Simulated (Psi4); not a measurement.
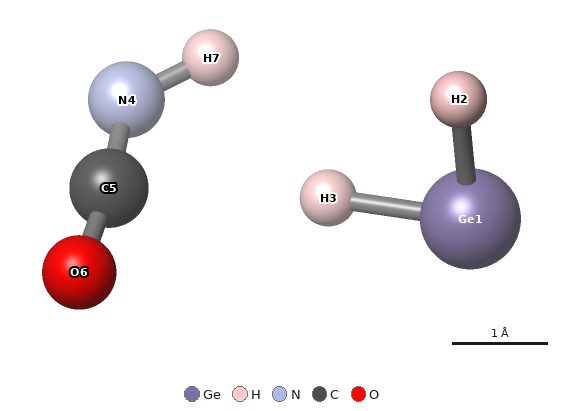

Fig. 1: The structure as given in the input (ball-and-stick view, seen at a tilt; atoms are numbered from 1 in the order of the input). Sticks mark near contacts. Bond lengths as drawn: C–N 1.21 Å, C–O 1.16 Å, Ge–H 1.59 Å and H–N 1.00 Å.

Interaction calculation, with input and output: CH$_{3}$GeNO (part 1 of 2)

- system: CH$_{3}$GeNO, SMILES [GeH2].N=C=O
- method: PBEh-3c/def2-mSVP, RKS (Psi4 1.11)

### The input (run.py)
```python
import psi4

psi4.set_memory('1600 MB')
psi4.set_num_threads(1)
psi4.set_output_file('psi4.out', False)

geom = psi4.geometry("""
0 1
Ge    -0.570100     0.405100    -0.263700
H      0.783000     0.743600     0.509000
H     -0.212900    -1.148700    -0.245300
--
0 1
N      1.052790    -3.090750     0.234360
C      1.335290    -2.841010    -0.913560
O      1.640370    -2.737530    -2.028650
H      0.708510    -2.428200     0.905960
symmetry c1
no_reorient
no_com
""")

result = psi4.energy("PBEH-3C", bsse_type='nocp', molecule=geom)
print('E =', round(result, 9))
```

Hardware: 1 thread of AMD EPYC (Zen 3), 24 GiB of memory available, shared host.

Launch command:
```bash
python run.py
```

### The program's output
```
Psi4 1.11 release

  //>>>>>>>>>>>>>>>>>>>>>>>>>>>>>>>>>>>//
  //   ManyBody Setup: N-Body Levels 2 //
  //<<<<<<<<<<<<<<<<<<<<<<<<<<<<<<<<<<<//

    Model chemistry "(auto)" (§A):          3
        Number of 1-body computations:      2 (nocp: 2, cp: 0, vmfc_compute: 0)
        Number of 2-body computations:      1 (nocp: 1, cp: 0, vmfc_compute: 0)

    -----------------------------------------------------------------------
                               Psi4 1.11 release

    h
    h
    h

    -----------------------------------------------------------------------

    Memory:     1.5 GiB
    Threads:    1
                ecpint, einsums, f̶o̶r̶t̶e̶, gauxc, gcp, g̶d̶m̶a̶, geometric, g̶p̶u̶_̶d̶f̶c̶c̶,
                i̶n̶t̶e̶g̶r̶a̶t̶o̶r̶x̶x̶, i̶p̶i̶, libefp, m̶d̶i̶, m̶p̶2̶d̶, m̶r̶c̶c̶, ooo,
                o̶p̶e̶n̶f̶e̶r̶m̶i̶o̶n̶p̶s̶i̶4̶, pcmsolver, p̶s̶i̶4̶f̶o̶c̶k̶c̶i̶, p̶s̶i̶x̶a̶s̶,
                p̶y̶e̶i̶n̶s̶u̶m̶s̶, r̶e̶s̶p̶, s̶i̶m̶i̶n̶t̶, s̶n̶s̶m̶p̶2̶,
                v̶2̶r̶d̶m̶_̶c̶a̶s̶s̶c̶f̶

   => Loading Basis Set <=

    Name: DEF2-MSVP
    Role: ORBITAL
    Keyword: BASIS

   => PBEH3C: Empirical Dispersion <=

        s6 =       1.000000
        s8 =       0.000000
        a1 =       0.486000
        a2 =       4.500000

         ---------------------------------------------------------
                                   SCF
                              RKS Reference
                        1 Threads,   1525 MiB Core
         ---------------------------------------------------------

  ==> Geometry <==

    Molecular point group: c1
    Full point group: C1

    Geometry (in Bohr), charge = 0, multiplicity = 1:

       Center              X                  Y                   Z               Mass
    ------------   -----------------  -----------------  -----------------  -----------------
         GE          -1.077332864124     0.765528053423    -0.498320779283    73.921177761000
         H            1.479655556234     1.405200346890     0.961870597858     1.007825032230
         H           -0.402322692110    -2.170728400313    -0.463549818575     1.007825032230

  Running in c1 symmetry.

  Rotational constants: A =      6.50645  B =      0.40544  C =      0.38166 [cm^-1]
  Rotational constants: A = 195058.58538  B =  12154.91797  C =  11441.92375 [MHz]
  Nuclear repulsion =   21.473702028079853

  Charge       = 0
  Multiplicity = 1
  Electrons    = 34
  Nalpha       = 17
  Nbeta        = 17

  ==> Algorithm <==

  SCF Algorithm Type is DF.
  DIIS enabled.
  MOM disabled.
  Fractional occupation disabled.
  Guess Type is SAD.
  Energy threshold   = 1.00e-06
  Density threshold  = 1.00e-06
  Integral threshold = 1.00e-12

  ==> Primary Basis <==

  Basis Set: DEF2-MSVP
    Blend: DEF2-MSVP
    Number of shells: 16
    Number of basis functions: 36
    Number of Cartesian functions: 39
    Spherical Harmonics?: true
    Max angular momentum: 2

  ==> DFT Potential <==

   => LibXC <=

    Version 7.1.2

   => Composite Functional: PBEH3C <=

    PBE Hybrid based 3C composite method with a small basis set, gCP and D3(BJ)

    Deriv               =              1
    GGA                 =           TRUE
    Meta                =          FALSE

    Exchange Hybrid     =           TRUE
    MP2 Hybrid          =          FALSE

   => Exchange Functionals <=

    0.5800     XC_GGA_X_PBE

   => Exact (HF) Exchange <=

    0.4200               HF

   => Correlation Functionals <=

    1.0000     XC_GGA_C_PBE

   => LibXC Density Thresholds  <==

    XC_GGA_C_PBE:  1.00E-12
    XC_GGA_X_PBE:  1.00E-15

   => Molecular Quadrature <=

    Radial Scheme          =       TREUTLER
    Pruning Scheme         =           NONE
    Nuclear Scheme         =       TREUTLER

    Blocking Scheme        =         OCTREE
    BS radius alpha        =              1
    Pruning alpha          =              1
    Radial Points          =             75
    Spherical Points       =            302
    Total Points           =          65177
    Total Blocks           =            535
    Max Points             =            256
    Max Functions          =             36
    Weights Tolerance      =       1.00E-15

   => Loading Basis Set <=

    Name: (DEF2-MSVP AUX)
    Role: JKFIT
    Keyword: DF_BASIS_SCF

  ==> Integral Setup <==

  DFHelper Memory: AOs need 0.004 GiB; user supplied 1.060 GiB.
  SCF_SUBTYPE=INCORE selected. In-core MEM_DF algorithm will be used.
  Using in-core AOs.

  ==> MemDFJK: Density-Fitted J/K Matrices <==

    J tasked:                   Yes
    K tasked:                   Yes
    wK tasked:                   No
    Memory [MiB]:              1084
    Algorithm:                 Core
    Schwarz Cutoff:           1E-12
    Mask sparsity (%):       0.0000
    Fitting Condition:        1E-10

   => Auxiliary Basis Set <=

  Basis Set: (DEF2-MSVP AUX)
    Blend: DEF2-UNIVERSAL-JKFIT
    Number of shells: 72
    Number of basis functions: 302
    Number of Cartesian functions: 411
    Spherical Harmonics?: true
    Max angular momentum: 5

  Cached 100.0% of DFT collocation blocks in 0.058 [GiB].

  Minimum eigenvalue in the overlap matrix is 4.0244843132E-02.
  Reciprocal condition number of the overlap matrix is 1.2290356189E-02.
    Using symmetric orthogonalization.

  ==> Pre-Iterations <==

  SCF Guess: Superposition of Atomic Densities via on-the-fly atomic UHF (no occupation information).

   -------------------------
    Irrep   Nso     Nmo
   -------------------------
     A         36      36
   -------------------------
    Total      36      36
   -------------------------

  ==> Iterations <==

                           Total Energy        Delta E     RMS |[F,P]|

   @DF-RKS iter SAD: -2073.30235916350830   -2.07330e+03   0.00000e+00
   @DF-RKS iter   1: -2075.95065740386508   -2.64830e+00   6.13082e-02 DIIS/ADIIS
   @DF-RKS iter   2: -2075.56572715531547    3.84930e-01   8.54796e-02 DIIS/ADIIS
   @DF-RKS iter   3: -2077.11961741269124   -1.55389e+00   1.50036e-03 DIIS/ADIIS
   @DF-RKS iter   4: -2077.12125319202005   -1.63578e-03   4.31641e-04 DIIS/ADIIS
   @DF-RKS iter   5: -2077.12147386555262   -2.20674e-04   2.88638e-05 DIIS
   @DF-RKS iter   6: -2077.12147447773350   -6.12181e-07   2.64839e-06 DIIS
   @DF-RKS iter   7: -2077.12147448533869   -7.60519e-09   2.72205e-07 DIIS
  Energy and wave function converged.

  ==> Post-Iterations <==

   Electrons on quadrature grid:
      Ntotal   =   33.9999952648 ; deviation = -4.735e-06

    Orbital Energies [Eh]
    ---------------------

    Doubly Occupied:

       1A   -400.268359     2A    -50.402864     3A    -44.818192
       4A    -44.814986     5A    -44.814241     6A     -6.497725
       7A     -4.624231     8A     -4.613225     9A     -4.610195
      10A     -1.349856    11A     -1.346503    12A     -1.343825
      13A     -1.336843    14A     -1.333842    15A     -0.575218
      16A     -0.359799    17A     -0.281402

    Virtual:

      18A     -0.092516    19A      0.069718    20A      0.129169
      21A      0.183455    22A      0.365657    23A      0.373000
      24A      0.385094    25A      0.413842    26A      0.415545
      27A      0.419434    28A      0.567263    29A      0.609125
      30A      1.082354    31A      1.138044    32A      2.436133
      33A      2.440581    34A      2.451427    35A      2.501670
      36A      2.593583

    Final Occupation by Irrep:
              A
    DOCC [    17 ]
    NA   [    17 ]
    NB   [    17 ]

  @DF-RKS Final Energy: -2077.12147448533869

   => Energetics <=

    Nuclear Repulsion Energy =             21.4737020280798525
    One-Electron Energy =               -2938.4581959613788058
    Two-Electron Energy =                 886.0689983145161932
    DFT Exchange-Correlation Energy =     -46.2109407240033434
    Empirical Dispersion Energy =           0.0049618574470781
    VV10 Nonlocal Energy =                  0.0000000000000000
    Total Energy =                      -2077.1214744853386946

Computation Completed

Properties will be evaluated at   0.000000,   0.000000,   0.000000 [a0]

Properties computed using the SCF density matrix

 Multipole Moments:

 ------------------------------------------------------------------------------------
     Multipole            Electronic (a.u.)      Nuclear  (a.u.)        Total (a.u.)
 ------------------------------------------------------------------------------------

 L = 1.  Multiply by 2.5417464519 to convert [e a0] to [Debye]
 Dipole X            :         33.4450928          -33.3973188            0.0477740
 Dipole Y            :        -23.7654047           23.7313697           -0.0340351
 Dipole Z            :         15.4700321          -15.4479442            0.0220880
 Magnitude           :                                                    0.0626787

 ------------------------------------------------------------------------------------

	total time  =          1 seconds =       0.02 minutes

    Psi4 run time: 0:00:01.63

    -----------------------------------------------------------------------
                               Psi4 1.11 release

    h
    h
    h

    -----------------------------------------------------------------------

    Memory:     1.5 GiB
    Threads:    1
                ecpint, einsums, f̶o̶r̶t̶e̶, gauxc, gcp, g̶d̶m̶a̶, geometric, g̶p̶u̶_̶d̶f̶c̶c̶,
                i̶n̶t̶e̶g̶r̶a̶t̶o̶r̶x̶x̶, i̶p̶i̶, libefp, m̶d̶i̶, m̶p̶2̶d̶, m̶r̶c̶c̶, ooo,
                o̶p̶e̶n̶f̶e̶r̶m̶i̶o̶n̶p̶s̶i̶4̶, pcmsolver, p̶s̶i̶4̶f̶o̶c̶k̶c̶i̶, p̶s̶i̶x̶a̶s̶,
                p̶y̶e̶i̶n̶s̶u̶m̶s̶, r̶e̶s̶p̶, s̶i̶m̶i̶n̶t̶, s̶n̶s̶m̶p̶2̶,
                v̶2̶r̶d̶m̶_̶c̶a̶s̶s̶c̶f̶

  ==> Geometry <==

    Molecular point group: c1
    Full point group: C1

    Geometry (in Bohr), charge = 0, multiplicity = 1:

       Center              X                  Y                   Z               Mass
    ------------   -----------------  -----------------  -----------------  -----------------
         N            1.989484767621    -5.840671022259     0.442876214762    14.003074004430
         C            2.523332398063    -5.368730819687    -1.726378199173    12.000000000000
         O            3.099850044417    -5.173181960225    -3.833592904410    15.994914619570
         H            1.338889857148    -4.588632977837     1.712016280620     1.007825032230

  Running in c1 symmetry.

  Rotational constants: A =      0.40321  B =      0.03568  C =      0.03278 [cm^-1]
  Rotational constants: A =  12087.83822  B =   1069.51140  C =    982.61103 [MHz]
  Nuclear repulsion =   59.480625190043867

  Charge       = 0
  Multiplicity = 1
  Electrons    = 22
  Nalpha       = 11
  Nbeta        = 11

  ==> Primary Basis <==

  Basis Set: DEF2-MSVP
    Blend: DEF2-MSVP
    Number of shells: 23
    Number of basis functions: 47
    Number of Cartesian functions: 50
    Spherical Harmonics?: true
    Max angular momentum: 2

   => Molecular Quadrature <=

    Radial Scheme          =       TREUTLER
    Pruning Scheme         =           NONE
    Nuclear Scheme         =       TREUTLER
```

The Psi4 run behind this (7 atoms in its input) took 11 s (wall time) on one thread of AMD EPYC 7B13 (Zen 3). The machine was shared, so the time is rough.
